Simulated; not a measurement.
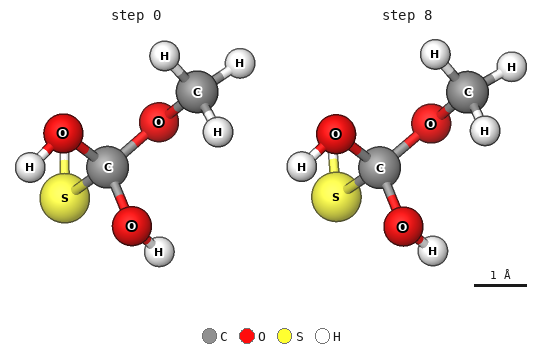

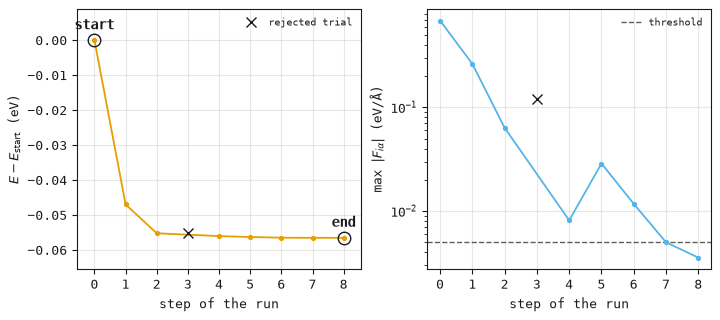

First and last geometry of a relaxation of C2H6O3S, with the history of the run. A ball-and-stick model, seen from a free direction.

The start comes from PBE-D4/def2-SVP.

These are results of RKS PBE0-D4/def2-TZVP, not measurements. (force threshold 0.005 eV/Å; at most 150 steps)

Question: What do the curves and the structures tell?

Answer: It converged. The energy falls by 0.057 eV in 7 accepted moves (8 points after the start). The largest force component goes from 0.69 to 0.0036 eV/Å. The line search rejected the trial step at point 3 of the run, counted from 0. An H atom moves most after the best rigid fit: 0.11 Å. Largest moves by element: H 0.11 Å, O 0.04 Å, S 0.03 Å, C 0.03 Å. Near-neighbour distances that change, for instance: C–S 1.886 → 1.846 Å, H–S 1.360 → 1.341 Å, C–H 1.109 → 1.091 Å, C–O 1.386 → 1.371 Å. The run took 46 s on 4 threads of Intel Xeon @ 2.80GHz (shared host).

| step | E − E(0), eV | largest force component, eV/Å | note |
| --- | --- | --- | --- |
| 0 | 0.0000 | 0.6859 |  |
| 1 | -0.0470 | 0.2622 |  |
| 2 | -0.0552 | 0.0634 |  |
| 3 | -0.0550 | 0.1197 | rejected |
| 4 | -0.0560 | 0.0081 |  |
| 5 | -0.0563 | 0.0287 |  |
| 6 | -0.0565 | 0.0117 |  |
| 7 | -0.0565 | 0.0050 |  |
| 8 | -0.0565 | 0.0036 |  |
